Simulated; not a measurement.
# Ba on the Ir(100) surface

Ba atoms on one face of an Ir(100) slab of four planes, one for every four atoms of the outermost plane. The atoms were relaxed with PBE. Deeper planes are drawn paler.

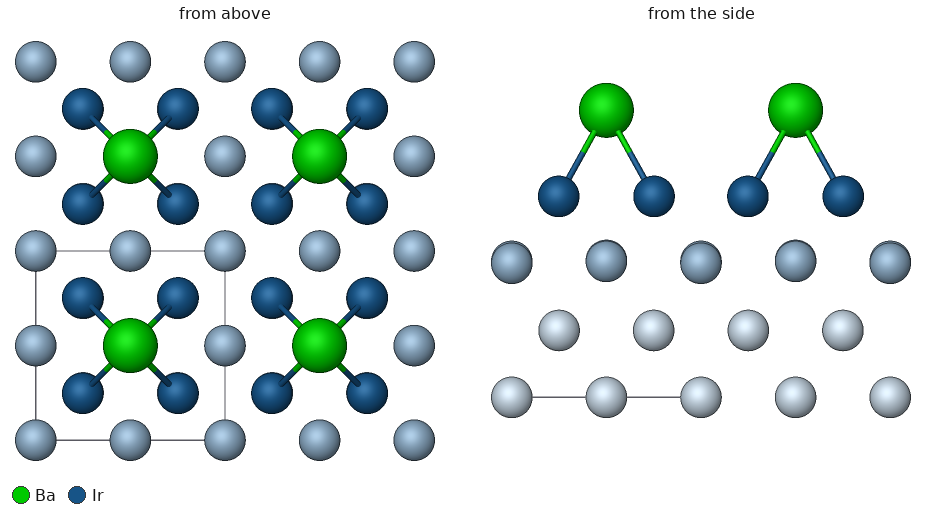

Each Ba sits in a hollow between four atoms, 2.47 Å above the outermost plane of Ir, with Ba–Ir distances of 3.14 Å. Whether another site would be lower in energy isn't told by this run.

The run (relaxation of atoms and DOS, PBE, BaIr16, 17 atoms, k-mesh 6×6×1, cutoff 420 eV) took 7.6 min on 4 threads of Arm Neoverse V1, shared host.
